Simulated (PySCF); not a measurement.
**C₃H₆Cl₂: NMR shielding calculation**

System: C₃H₆Cl₂.
Method: GIAO PBE0/pcSseg-1 NMR shielding, non-relativistic, gas phase (PySCF 2.14.0).

Some settings of this run were made unusual or wrong on purpose. The geometry comes from this level: GFN2-xTB, MD frame at 11.5 fs, 300 K.

Figures and captions count atoms from 1; PySCF's output counts them from 0.

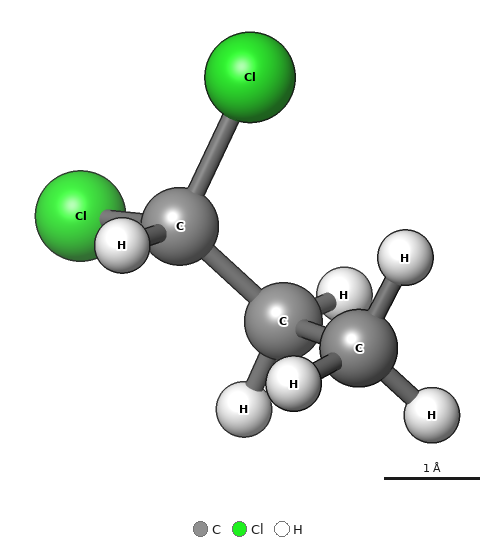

**Figure 1.** The structure (ball-and-stick view, seen at a tilt). Bond lengths as drawn: C–C 1.50 to 1.53 Å, C–Cl 1.76 to 1.77 Å and C–H 1.08 to 1.11 Å.

The input:
```
{"job": {"kind": "nmr", "xc": "PBE0", "basis": "pcSseg-1", "pop": false}, "charge": 0, "multiplicity": 1}
C     -1.262189     0.324733    -0.317203
C     -0.105066    -0.561169     0.138774
C      1.224417     0.130314     0.005502
Cl     1.299478     1.421905     1.205131
Cl     2.547493    -1.007865     0.303619
H     -1.099354     0.612540    -1.370202
H     -1.261987     1.145483     0.412889
H     -2.174359    -0.231595    -0.171199
H     -0.097903    -1.508805    -0.416419
H     -0.256972    -0.967654     1.152694
H      1.366473     0.640248    -0.975551
```

The first line tells a small driver script what to run in PySCF; the rest is the geometry in Å.

Run on 1 CPU thread, shared host.

Launch command:
```bash
OMP_NUM_THREADS=1 python <driver script> task.json out
```

What the program printed:
```
coarse grid: 10232 points
cycle   1  E = -1037.7517574957  dE =  4.338e-01  |g| = 4.108e-01  |ddm| = 2.848e+00
cycle   2  E = -1037.7197848262  dE =  3.197e-02  |g| = 5.745e-01  |ddm| = 8.362e-01
cycle   3  E = -1037.7952312744  dE = -7.545e-02  |g| = 6.240e-02  |ddm| = 4.860e-01
cycle   4  E = -1037.7960367365  dE = -8.055e-04  |g| = 2.788e-02  |ddm| = 7.440e-02
cycle   5  E = -1037.7962270041  dE = -1.903e-04  |g| = 5.248e-03  |ddm| = 2.930e-02
cycle   6  E = -1037.7962335919  dE = -6.588e-06  |g| = 1.104e-03  |ddm| = 6.998e-03
final grid: 89352 points
cycle   7  E = -1037.8245670439  dE = -2.935e-05  |g| = 6.930e-03  |ddm| = 1.951e-02
cycle   8  E = -1037.8245608314  dE =  6.213e-06  |g| = 8.193e-03  |ddm| = 1.175e-02
cycle   9  E = -1037.8245775315  dE = -1.670e-05  |g| = 1.287e-03  |ddm| = 7.548e-03
cycle  10  E = -1037.8245778543  dE = -3.228e-07  |g| = 3.243e-04  |ddm| = 1.459e-03
cycle  11  E = -1037.8245778792  dE = -2.495e-08  |g| = 4.245e-05  |ddm| = 2.590e-04
cycle  12  E = -1037.8245778797  dE = -4.031e-10  |g| = 1.043e-05  |ddm| = 5.568e-05
```

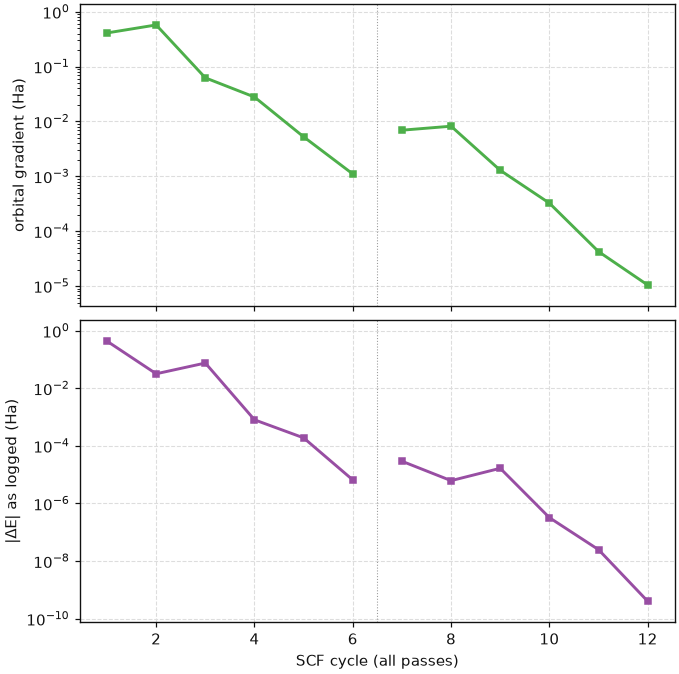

**Figure 2.** Convergence of the self-consistent field: orbital gradient and size of the energy change against the SCF cycle. The dotted line marks the change from a coarse to the final integration grid. The first 6 cycles use a coarse grid, the final grid takes over at cycle 7, and the field converges after 12 cycles in all.

```
converged SCF energy = -1037.8245778797

GIAO shielding tensors (ppm)
atom      isotropic    diamagn.    paramagn.     s11        s22        s33       span
  0 C      171.184     246.875     -75.690    160.177    170.181    183.195     23.017
  1 C      143.816     247.798    -103.982    124.103    134.578    172.767     48.664
  2 C      100.791     243.959    -143.168     63.962    111.874    126.536     62.573
  3 Cl     692.611    1146.041    -453.430    485.182    584.687   1007.965    522.783
  4 Cl     661.575    1145.235    -483.660    367.861    600.581   1016.283    648.423
  5 H       30.335      28.628       1.708     25.929     28.294     36.783     10.855
  6 H       29.583      28.520       1.063     24.209     30.804     33.737      9.528
  7 H       30.605      28.861       1.744     25.896     27.786     38.133     12.237
  8 H       29.459      30.078      -0.619     24.091     29.652     34.633     10.542
  9 H       29.469      29.685      -0.216     25.996     29.116     33.295      7.299
 10 H       25.788      27.678      -1.890     21.698     25.490     30.177      8.479
```

What the run reported:

- outcome: converged
- total energy: −1037.824578 hartree
- HOMO: −8.61 eV
- LUMO: 0.23 eV
- dipole moment: 2.23 D
- isotropic shielding, C: 100.8 to 171.2 ppm
- isotropic shielding, Cl: 661.6 to 692.6 ppm
- isotropic shielding, H: 25.8 to 30.6 ppm
- wall time: 6.7 s
- peak memory: 0.66 GiB

Some settings of this run were drawn to be unusual or wrong. It converged; results that depend on the unusual settings are not reference values.

Hardware used: one thread of Intel Xeon 6985P-C. The machine was shared with other jobs.
